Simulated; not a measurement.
Zr: single-point calculation

System: Zr (R-3m, 1 atom in the cell).
Method: DFT, PBE, all-electron LAPW, scalar-relativistic, no spin polarisation.

It belongs to a series of runs on one base structure; here: equal xy, yz and zx shear strains of +4 %. Figures and captions count atoms from 1; the log counts them from 0 in places.

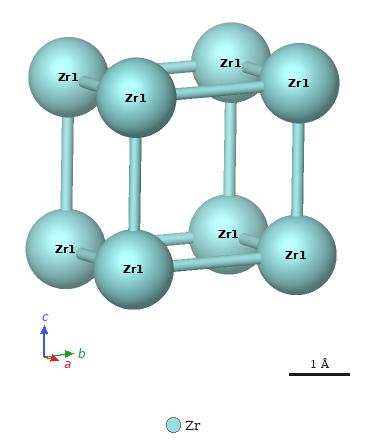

Figure 1. The structure (ball-and-stick view of the cell of the calculation, seen slightly off an axis; atoms are numbered from 1 in the order of the input). An atom can appear more than once, as a periodic image.

Results in brief:

- outcome: converged
- space group (tolerance 0.01 Å): R-3m (166)
- electrons in bands (core shells apart): 28
- free energy: −97926.2506 eV
- Fermi energy: 14.289 eV
- pressure: −0.32 GPa
- largest force (length of the vector): under 0.001 eV/Å
- hardware: 1 thread of Arm Neoverse V1, 24 GiB of memory available, shared host
- wall time: 18 s
- peak memory: 0.4 GiB

Input:
```yaml
crystal:
  lattice:
    - [2.920541592, 0.0584108318, 0.0584108318]
    - [0.0584108318, 2.920541592, 0.0584108318]
    - [0.0584108318, 0.0584108318, 2.920541592]
  atoms:
    - { symbol: Zr, position: [0.0, 0.0, 0.0] }
kpoints:
  mp_grid: { grid: [13, 13, 13] }
scf:
  occupations: { method: fermi_dirac, width: 0.05 }
hamiltonian:
  xc: pbe
  pseudopotentials: { kind: all_electron, lapw: { basis_error: 0.0005 } }
output:
  forces: true
  stress: true
  eigenvalues: true
```

Run as:
```bash
dft run input.yaml --threads 1 --pin off --max-ram 2048MiB --backend cpu --events-out ev --progress --plain --runs-dir out
```

The program's output:
```
LAPW: plane waves up to 7.552 Å⁻¹, error target 5.0e-4 eV per atom; small_component_spin mean_spin; Zr in spheres of 1.461 Å, 28 of its electrons in bands, Dirac shells [] (how accurate: hamiltonian.pseudopotentials.lapw.basis_error, Limitations)
Engine: dft, aarch64-unknown-linux-gnu
Pseudopotentials: kind: all_electron
Pseudopotential: Zr, LAPW, valence charge 28, lapw/all_electron/scalar/gaussian/Zr, Koelling and Harmon's equation, gaussian nucleus
Functional definition: PBE
  parameter kappa = 0.804
  parameter beta = 0.06672455060314922
  exchange = pbe_x(kappa = kappa, mu = beta*pi^2/3)
  correlation = pbe_c(beta = beta)
Crystal: 1 atoms, lattice volume = 24.881 Å³
Basis set: ecut = 217.31431508514228 eV, 173 PW (Γ), exchange–correlation at level 2
Bands: 18, of which v1, the nominal top of the filled ones, is band 14 counted from 1 (13 counted from 0)
Symmetry: 12 space group operations
Space group: R-3m (ITA 166), of the structure as read, at distance tolerance 2.9e-5 Å
k-points: 231 of 2197
Non-local potential: Zr, projectors of the file, none
Initial density: superposition of atomic densities (chi_scale 0.1, normalization cell)
Initial wavefunctions: plane waves of lowest kinetic energy (no species holds an atomic orbital)
Functional: x = pbe(κ = 0.804, μ = 0.2195149727645171), c = pbe(β = 0.06672455060314922)
iter 1 solved again at ethr=7.56e-5 eV; its pass at ethr=1.00e-1 eV (dr2=2.12e-2 eV) is discarded
SCF iter   1: F=—  HF=-97926.262252 eV  |F-HF|=—  |Δ(HF+E_count)|=         —  Δρ=1.30e-2  dr2=2.12e-2  ethr=7.56e-5  ⟨swp⟩=3.1  Hψ=25765  notcnv=0
preconditioner: auto → none  [metal: Δε(μ)=0.005 eV  Ē_g=4.612 eV  σ=0.050 eV  W_gap=0.02  n_scr=6 (ndim 8)  ℏωp=14.9 eV  f_vac=0.000  D(μ)=2.37/eV (n_scr^D=26)  sad-step TF]
SCF iter   2: F=—  HF=-97926.246998 eV  |F-HF|=—  |Δ(HF+E_count)|=   1.53e-2  Δρ=8.56e-3  dr2=9.79e-3  ethr=7.56e-5  ⟨swp⟩=2.0  Hψ=12559  notcnv=0
SCF iter   3: F=—  HF=-97926.250091 eV  |F-HF|=—  |Δ(HF+E_count)|=   3.09e-3  Δρ=2.74e-3  dr2=1.00e-3  ethr=3.50e-5  ⟨swp⟩=2.0  Hψ=12354  notcnv=0
iter 4 solved again at ethr=6.55e-8 eV; its pass at ethr=3.58e-6 eV (dr2=1.83e-5 eV) is discarded
SCF iter   4: F=—  HF=-97926.250580 eV  |F-HF|=—  |Δ(HF+E_count)|=         —  Δρ=3.41e-4  dr2=1.82e-5  ethr=6.55e-8  ⟨swp⟩=2.0  Hψ=20855  notcnv=0
the basis was enlarged: its passes take 754.5 KiB over the memory plan, 1 of 1 planned eigensolver slots
SCF iter   5: F=—  HF=-97926.250602 eV  |F-HF|=—  |Δ(HF+E_count)|=   2.20e-5  Δρ=3.95e-5  dr2=2.29e-7  ethr=6.51e-8  ⟨swp⟩=3.0  Hψ=12928  notcnv=0
SCF iter   6: F=-97926.250602 eV  HF=-97926.250602 eV  |F-HF|=6.52e-9  |Δ(HF+E_count)|=   1.60e-7  Δρ=5.47e-6  dr2=4.72e-9  ethr=8.18e-10  ⟨swp⟩=3.0  Hψ=12870  notcnv=0
SCF 1 converged in 6 iterations: F = -97926.250602 eV  dr2 = 4.72e-9
```

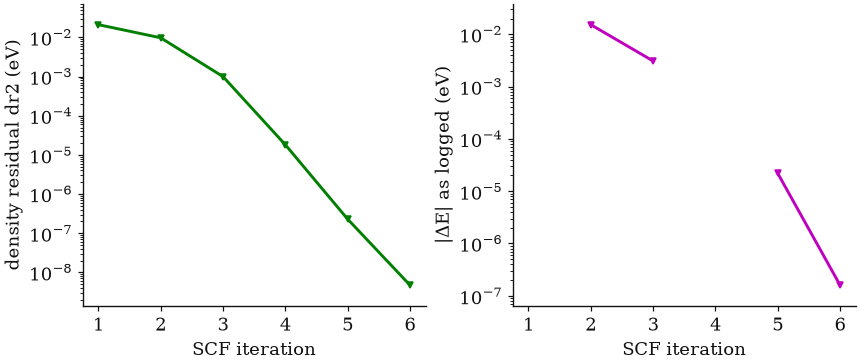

Figure 2. Convergence of the self-consistent field: density residual dr2 and size of the energy change against the SCF iteration. The residual falls at every step.

```
SCF converged after 6 iterations
Free energy (F): -97926.250602 eV
Harris-Foulkes:  -97926.250602 eV  (|F-HF|=6.52e-9)
Internal energy: -97926.232227 eV  (E = F + TS)
E sigma→0 (E₀):  -97926.241414 eV
Entropy (-TS):   -0.018375 eV (-18.375 meV/atom)
Fermi energy:    14.288996 eV
--- Per-component energies (eV) ---
  E_band       = -3413.455040
  E_kinetic    = 101148.307059
  E_xc         = -3111.107990
  E_electrostatic = -195963.431296  (all electrons and nuclei)
  E_smearing   = -0.018375  (= −TS)
  E_closure    = 0.000000  (closes the sum)
  E_atoms      = -97919.811540  (free atoms, spherical and without spin; not in F)
  Σ components = -97926.250602   (vs F -97926.250602, Δ=0.00e0)
  Basis errors (estimates in eV, not in F): energy 1.6e-4 per atom: plane waves 1.4e-4 (7.9e-5 summed), levels above the bands 9.1e-68, relativity 4.5e-8, radial functions 1.7e-5, core shells 2.0e-7; eigenvalues (radial functions only) 7.6e-7; not estimated: angular momenta, meshes, grids; target (lapw.basis_error) 5.0e-4; muffin-tin radii Zr 1.461 Å
--- Forces (eV/Å), atoms counted from 1 ---
  atom   1  Zr    -0.00000000    -0.00000000    -0.00000000
  max |Σ_I F_I| component: 1.31e-31 eV/Å
--- Stress (GPa, compression-positive) ---
       -0.322402       1.847375       1.847375
        1.847375      -0.322402       1.847375
        1.847375       1.847375      -0.322402
  P = ⅓ Tr σ = -0.3224 GPa (-3.224 kbar)
--- Band table (eV; the first three rows and the last of 231) ---
  k-point 0: bands = ["-296.9942", "-296.9895", "-296.9895", "-154.1496", "-154.1472", "-154.1472", "-154.1290", "-154.1290", "-34.3247", "-11.7951", "-11.7951", "-11.7291", "9.2750", "12.6758", "12.6758", "19.7460", "19.7460", "19.8491"]
  k-point 1: bands = ["-296.9942", "-296.9895", "-296.9895", "-154.1496", "-154.1472", "-154.1472", "-154.1290", "-154.1290", "-34.3170", "-11.8536", "-11.7891", "-11.7370", "9.4229", "12.7173", "12.8275", "19.4898", "19.5520", "19.8061"]
  k-point 2: bands = ["-296.9942", "-296.9895", "-296.9895", "-154.1496", "-154.1472", "-154.1472", "-154.1290", "-154.1290", "-34.2953", "-12.0440", "-11.7723", "-11.7265", "9.8315", "12.8349", "13.2614", "18.8745", "18.9532", "19.8457"]
  k-point 230: bands = ["-296.9942", "-296.9895", "-296.9895", "-154.1496", "-154.1472", "-154.1472", "-154.1290", "-154.1290", "-33.9313", "-12.6570", "-12.5791", "-12.5766", "12.6013", "12.9692", "13.0695", "20.9740", "21.4146", "21.4831"]
```
